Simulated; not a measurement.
```xyz
8
charge 0, multiplicity 1
O    -0.8528    1.1739   -1.4601
Si    0.3706    0.8765   -0.3978
C     0.1528   -0.6410    0.5902
Si    0.1513   -2.2564    0.8799
H    -1.7454    1.0565   -1.1316
H     0.4780    1.9589    0.6225
H     1.5974    0.8376   -1.2268
H    -0.1520   -3.0061    2.1236
```

Work out the structure from the coordinates.

Formula CH4OSi2. As SMILES it reads `O[SiH2]C#[SiH]`. It has no ring. Among its groups: Si–H bond, Si–O bond. This geometry has C1 symmetry. Coordination: 1 O bent; 1 Si tetrahedral; 1 C bent; 1 Si bent.

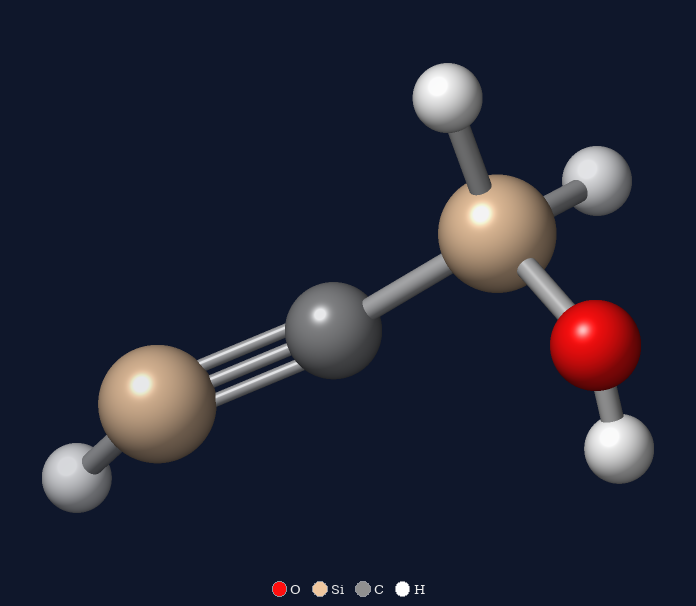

The picture comes from a calculation with the program.

The B3LYP-D4/def2-TZVPP run behind this (8 atoms in its input) took 3 s of wall time on 2 threads of Arm Neoverse V1. The host was shared, and the program was a development build.
